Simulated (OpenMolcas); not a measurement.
# Tb³⁺ in CaO: CASSCF levels and susceptibility

Aim: the ligand-field states of Tb³⁺ in this surrounding, its lowest levels with spin-orbit coupling and its magnetic susceptibility.

Method: state-averaged CASSCF, spin-orbit coupling by RASSI with atomic mean-field integrals. Code: OpenMolcas 26.06.

### Step 1. The system

```
Species                           : Tb³⁺ (terbium, Z = 65, 62 electrons)
Basis                             : ANO-RCC-VDZP [7s6p4d2f1g], 176 functions with the ligands
Scalar Hamiltonian                : DKH2, point nucleus
Inactive shells                   : 1s 2s 2p 3s 3p 3d 4s 4p 4d 5s 5p of the metal, and all ligand shells
Active space                      : 8 electrons in 7 orbitals (4f)
Some configurations of this space : 4f8
Orbitals                          : optimised for the highest spin of each parity, averaged over all roots
```

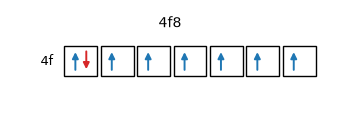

The shells outside the core, filled by Hund's rule for the drawing.

Tb³⁺ is taken with its 6 nearest oxide ions at 2.405 Å, on the cation site of CaO (a = 4.8105 Å). The rest of the host is ab initio model potentials to 7.6 Å, with orthogonalisation functions on the cations behind the ligands, and point charges beyond; the distance is set by hand, nothing relaxes, and no local charge compensation is placed. Ligand basis ANO-RCC-VDZP.

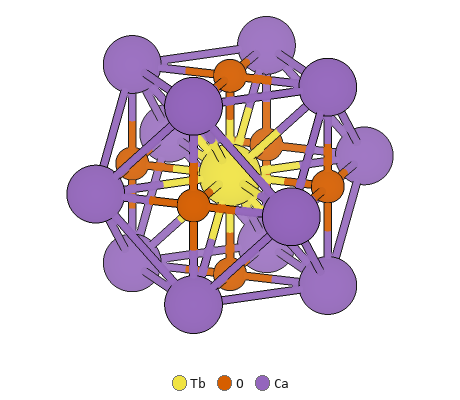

The cluster and the nearest host cations, which are model potentials (terbium yellow, oxygen orange, calcium purple); what lies farther out is not drawn.

```xyz
19

Tb    0.0000    0.0000    0.0000
O     2.4050    0.0000    0.0000
O     0.0000    2.4050    0.0000
O    -2.4050    0.0000    0.0000
O     0.0000   -2.4050    0.0000
O     0.0000    0.0000    2.4050
O     0.0000    0.0000   -2.4050
Ca    0.0000    2.4053   -2.4053
Ca    0.0000   -2.4053    2.4053
Ca    0.0000    2.4053    2.4053
Ca    0.0000   -2.4053   -2.4053
Ca    2.4053   -2.4053    0.0000
Ca   -2.4053    2.4053    0.0000
Ca    2.4053    0.0000   -2.4053
Ca   -2.4053    0.0000    2.4053
Ca    2.4053    0.0000    2.4053
Ca   -2.4053    0.0000   -2.4053
Ca    2.4053    2.4053    0.0000
Ca   -2.4053   -2.4053    0.0000
```

The work runs as a chain of OpenMolcas steps in one folder; each step below is one input file. Labels, J, g values, rates, χT and fits are worked out afterwards by a script from the matrices that RASSI stores.

### Step 2. Basis and integrals

Contents of a.inp:

```
&GATEWAY
Basis set
Tb.ANO-RCC-VDZP.
Tb1 0.0 0.0 0.0 Angstrom
End of basis
Basis set
O.ANO-RCC-VDZP.
L1 2.405000 0.000000 0.000000 Angstrom
L2 0.000000 2.405000 0.000000 Angstrom
L3 0.000000 0.000000 2.405000 Angstrom
End of basis
Basis set
Ca.EMB-AIMP.Pascual.13s7p.1s1p.ECP.CaO.
PseudoCharge
* 3 symmetry-unique lattice sites within 7.6 angstrom
End of basis
Basis set
Ca.EMB-AIMP.Pascual.0s.0s.ECP.CaO.
PseudoCharge
* 24 symmetry-unique lattice sites within 7.6 angstrom
End of basis
Basis set
O.EMB-AIMP.Pascual.0s.0s.ECP.CaO.
PseudoCharge
* 31 symmetry-unique lattice sites within 7.6 angstrom
End of basis
Symmetry
XYZ
AngMom=0.0 0.0 0.0
AMFI
RICD
XField
1037 Angstrom 0
* Evjen-weighted lattice charges
&SEWARD
```

Launch:

```console
$ OMP_NUM_THREADS=1 MOLCAS_MEM=2457 MOLCAS_PROJECT=a pymolcas a.inp > a.log
```

The program printed:

```text
Basis set label: TB.ANO-RCC...7S6P4D2F1G.

      Electronic valence basis set:
      ------------------
      Associated Effective Charge  65.000000 au
      Associated Actual Charge     65.000000 au
      Nuclear Model: Point charge

      Shell  nPrim  nBasis  Cartesian Spherical Contaminant
         s      25       7        X
         p      22       6        X
         d      15       4                 X
         f      11       2                 X
         g       4       1                 X
                  Relativistic Douglas-Kroll-Hess integrals:
                    - DKH order of Hamiltonian: 2
                    - DKH order of Properties : 0
                  Atomic mean-field integrals
```

### Step 3. Reference wave functions, septets, 7 roots

Contents of a.inp:

```
&RASSCF
FileOrb=start.orb
Symmetry=1
Spin=7
nActEl=8 0 0
Inactive=30 27
Ras2=0 7
CIRoot=7 7 1
SDav=7
CIMx=300
Iter=150 100
PrWF=0.3
OrbListing=Nothing
MaxOrb=0
LevShft=1.0
>>> COPY $Project.JobIph JOB001
```

Launch:

```console
$ OMP_NUM_THREADS=1 MOLCAS_MEM=2457 MOLCAS_PROJECT=a pymolcas a.inp > a.log
```

start.orb holds start orbitals that the driver prepared beforehand, or those of the step before.

The program printed, cut to the lines that bear on the results:

```text
[...]
      Number of active orbitals                  7
[...]
      Spin quantum number                      3.0
[...]
      Active orbitals                            0   7
[...]
      Number of CSFs                             7
      Number of root(s) required                 7
[...]
      Convergence after 17 iterations
[...]
      Natural orbitals and occupation numbers for root  1
      sym 2:   1.000000   2.000000   1.000000   1.000000   1.000000   1.000000   1.000000
      Natural orbitals and occupation numbers for root  2
      sym 2:   1.000000   1.000000   1.000000   1.000000   1.000000   2.000000   1.000000
      Natural orbitals and occupation numbers for root  3
      sym 2:   1.000000   1.000000   2.000000   1.000000   1.000000   1.000000   1.000000
::    RASSCF root number  1 Total energy: -12156.14869970
::    RASSCF root number  2 Total energy: -12156.14640718
::    RASSCF root number  3 Total energy: -12156.14640718
::    RASSCF root number  4 Total energy: -12156.14640718
::    RASSCF root number  5 Total energy: -12156.14307356
::    RASSCF root number  6 Total energy: -12156.14307356
::    RASSCF root number  7 Total energy: -12156.14307356
```

### Step 4. Reference wave functions, quintets, 140 roots

Contents of a.inp:

```
&RASSCF
FileOrb=start.orb
Symmetry=1
Spin=5
nActEl=8 0 0
Inactive=30 27
Ras2=0 7
CIRoot=140 140 1
SDav=140
CIMx=300
Iter=150 100
PrWF=0.3
OrbListing=Nothing
MaxOrb=0
CIOnly
LevShft=1.0
>>> COPY $Project.JobIph JOB002
```

The program printed, cut to the lines that bear on the results:

```text
[...]
      Number of active orbitals                  7
[...]
      Spin quantum number                      2.0
[...]
      Active orbitals                            0   7
[...]
      Number of CSFs                           140
      Number of root(s) required               140
[...]
      Natural orbitals and occupation numbers for root  1
      sym 2:   1.048252   1.190376   1.208893   1.112628   1.206566   1.186112   1.047174
      Natural orbitals and occupation numbers for root  2
      sym 2:   1.221816   1.190376   1.064295   1.079915   1.061867   1.161095   1.220636
      Natural orbitals and occupation numbers for root  3
      sym 2:   1.073538   1.130997   1.207267   1.207404   1.211282   1.084757   1.084756
::    RASSCF root number  1 Total energy: -12156.03030874
::    RASSCF root number  2 Total energy: -12156.03030874
::    RASSCF root number  3 Total energy: -12156.03019479
[...]
::    RASSCF root number 27 Total energy: -12156.00710067
::    RASSCF root number 28 Total energy: -12156.00706463
::    RASSCF root number 29 Total energy: -12156.00706463
::    RASSCF root number 30 Total energy: -12156.00706463
```

CIOnly: the orbitals of an earlier block are kept, and only the CI is solved.

### Step 5. CASSCF: triplets, 162 roots

Contents of a.inp:

```
&RASSCF
FileOrb=start.orb
Symmetry=1
Spin=3
nActEl=8 0 0
Inactive=30 27
Ras2=0 7
CIRoot=162 162 1
SDav=588
CIMx=300
Iter=150 100
PrWF=0.3
OrbListing=Nothing
MaxOrb=0
CIOnly
LevShft=1.0
>>> COPY $Project.JobIph JOB003
```

The program printed, cut to the lines that bear on the results:

```text
[...]
      Number of active orbitals                  7
[...]
      Spin quantum number                      1.0
[...]
      Active orbitals                            0   7
[...]
      Number of CSFs                           588
      Number of root(s) required               162
[...]
      Natural orbitals and occupation numbers for root  1
      sym 2:   1.112905   1.118241   1.192518   1.091543   1.192515   1.179382   1.112897
      Natural orbitals and occupation numbers for root  2
      sym 2:   1.091566   1.118360   1.192541   1.112781   1.179360   1.192512   1.112879
      Natural orbitals and occupation numbers for root  3
      sym 2:   1.091568   1.118368   1.179358   1.112772   1.192542   1.192513   1.112878
::    RASSCF root number  1 Total energy: -12155.93293954
::    RASSCF root number  2 Total energy: -12155.93293954
::    RASSCF root number  3 Total energy: -12155.93293954
[...]
::    RASSCF root number 27 Total energy: -12155.92341885
::    RASSCF root number 28 Total energy: -12155.92341885
::    RASSCF root number 29 Total energy: -12155.92341885
::    RASSCF root number 30 Total energy: -12155.92336709
```

CIOnly: the orbitals of an earlier block are kept, and only the CI is solved.

### Step 6. State interaction with spin-orbit coupling

Contents of a.inp:

```
&RASSI
NrOfJobIphs=2 7 62
1 2 3 4 5 6 7
1 2 3 4 5 6 7 8 9 10 11 12 13 14 15 16 17 18 19 20 21 22 23 24 25 26 27
28 29 30 31 32 33 34 35 36 37 38 39 40 41 42 43 44 45 46 47 48 49 50 51
52 53 54 55 56 57 58 59 60 61 62
IphNames
JOB001
JOB002
EJob
SpinOrbit
DIPRint=1.0
SOCoupling=1000.0
Subsets=2
Property=9
'ANGMOM' 1 'ANGMOM' 2 'ANGMOM' 3 'MLTPL  1' 1 'MLTPL  1' 2 'MLTPL  1' 3
'AMFI' 1 'AMFI' 2 'AMFI' 3
SOProperty=3
'ANGMOM' 1 'ANGMOM' 2 'ANGMOM' 3
```

The program printed, cut to the lines that bear on the results:

```text
SPIN-FREE ENERGIES:
  (Shifted by EMIN (a.u.) =     -12156.1486996993)
 SF State       Relative EMIN(au)   Rel lowest level(eV)    D:o, cm**(-1)
     1             0.0000000000        0.0000000000              0.0000
     2             0.0022925178        0.0623825879            503.1495
     3             0.0022925178        0.0623825879            503.1495
     4             0.0022925178        0.0623825879            503.1495
     5             0.0056261344        0.1530949149           1234.7938
     6             0.0056261344        0.1530949149           1234.7938
     7             0.0056261344        0.1530949149           1234.7938
     8             0.1183911391        3.2215870152          25983.8516
     9             0.1183911391        3.2215870152          25983.8516
    10             0.1185050918        3.2246878248          26008.8613
[...]
Eigenvalues of complex Hamiltonian:
   -----------------------------------
  (Shifted by EMIN (a.u.) =     -12156.1486996993)
 SO State       Relative EMIN(au)   Rel lowest level(eV)    D:o, cm**(-1)
     1            -0.0148681128        0.0000000000              0.0000
     2            -0.0146539777        0.0058269126             46.9972
     3            -0.0146539777        0.0058269126             46.9972
     4            -0.0146539777        0.0058269125             46.9972
     5            -0.0144037297        0.0126365059            101.9203
     6            -0.0144037298        0.0126365050            101.9203
     7            -0.0144037297        0.0126365060            101.9203
     8            -0.0129816259        0.0513339226            414.0360
     9            -0.0125768317        0.0623489340            502.8781
    10            -0.0125768317        0.0623489338            502.8781
    11            -0.0125768316        0.0623489379            502.8781
[...]
```

These steps: 89 s of run time, 1 thread of Arm Neoverse V2, shared host.

States without spin-orbit coupling:

```tsv
state	degeneracy	E (cm-1)	free-ion L (%)
7A2	1	0	F (100)
7T2	3	503	F (100)
7T1	3	1235	F (100)
5E	2	25984	D (100)
5T2	3	26009	D (100)
5A1	1	29164	L (100)
5T1	3	29211	L (100)
5E	2	29241	L (100)
5T2	3	29609	L (97)
5T1	3	29885	L (99)
5E	2	30025	L (98)
5T2	3	30092	L (99)
5T2	3	30824	G (96)
5E	2	31077	G (98)
5T1	3	31085	G (99)
5A1	1	31137	G (100)
5T1	3	35345	H (99)
5E	2	35456	H (99)
5T2	3	35880	H (99)
5T1	3	36150	H (100)
```

With spin-orbit coupling:

```tsv
E (cm-1)	Degeneracy	Label	2S+1	J	abs mJ (%)
0.0	1	A1	7	5.99	4 (87)
47.0	3	T1	7	5.98	4 (33)
101.9	3	T2	7	5.97	5 (41)
414.0	1	A2	7	5.99	2 (69)
502.9	3	T2	7	5.98	1 (53)
538.5	2	E	7	5.98	0 (43)
2076	3	T1	7	5.01	5 (34)
2325	3	T2	7	5.03	2 (33)
2402	2	E	7	4.98	2 (50)
2446	3	T1	7	4.97	3 (58)
3424	1	A1	7	3.98	0 (59)
3496	3	T1	7	3.99	1 (57)
3580	2	E	7	4.03	2 (50)
3916	3	T2	7	3.95	3 (56)
4690	3	T1	7	3.05	3 (41)
4735	3	T2	7	2.98	1 (43)
4902	1	A2	7	3.03	2 (100)
5585	3	T2	7	2.21	1 (63)
5844	2	E	7	2.05	2 (50)
6238	3	T1	7	1.17	1 (65)
6514	1	A1	7	0.35	0 (99)
24118	1	A1	5	4.01	0 (58)
24151	3	T1	5	4.01	1 (58)
24175	2	E	5	4.01	2 (50)
```

The table of states holds 20 of 29 computed; the rest, higher up, is left out.

Powder χT (cm³ K/mol): 0.69 at 2 K, 1.74 at 5 K, 3.47 at 10 K, 6.42 at 20 K, 9.80 at 50 K, 10.75 at 100 K, 11.04 at 150 K, 11.21 at 200 K, 11.32 at 250 K, 11.40 at 300 K.

The orbitals of the open shell are 100 to 100 % metal; the Mulliken charge of the metal is +2.15 e.

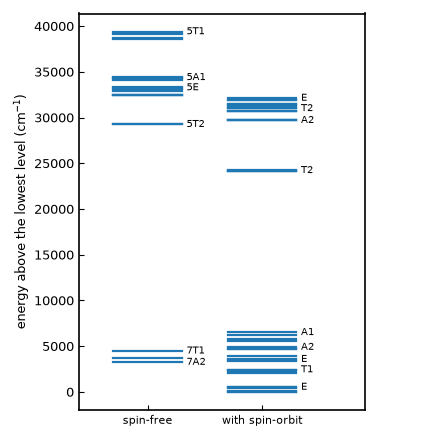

The states in the field without (left) and with (right) spin-orbit coupling.

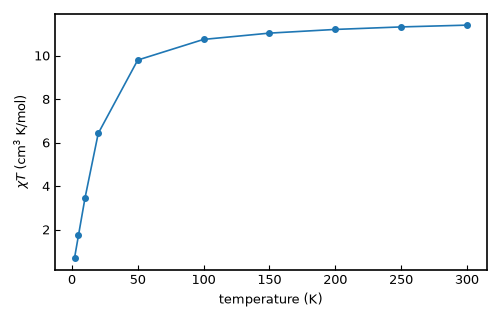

χT against temperature.

Stevens parameters of the J = 6 multiplet, 538 cm⁻¹ wide (cm⁻¹): B40 = 3.862e-02, B44 = 1.948e-01, B60 = 1.245e-05, B64 = -2.151e-04.

### Step 7. Outcome

```
                                            quantity                            value
                                              method                           CASSCF
                              spin-free ground state  7A2, 1-fold in its orbital part
first state of the same spin within the active space                  7T2 at 503 cm⁻¹
                                        lowest level                        1-fold A1
                                          next level                        47.0 cm⁻¹
                                         χT at 300 K                  11.40 cm³ K/mol
                           effective moment at 300 K                          9.55 μB
```

The spin-free ground state (7A2) comes to 100 % from free-ion F terms and keeps the highest spin of the shell. The quintets, triplets rest on orbitals optimised for another spin in at least one step, which raises them against the optimised states. Not all states of the active space went into the spin-orbit step. High states of lower spin are left out of the spin-orbit mixing, and CASSCF puts spin-flip levels too high. Spin-orbit splittings of 6p shells come out too small at this level.
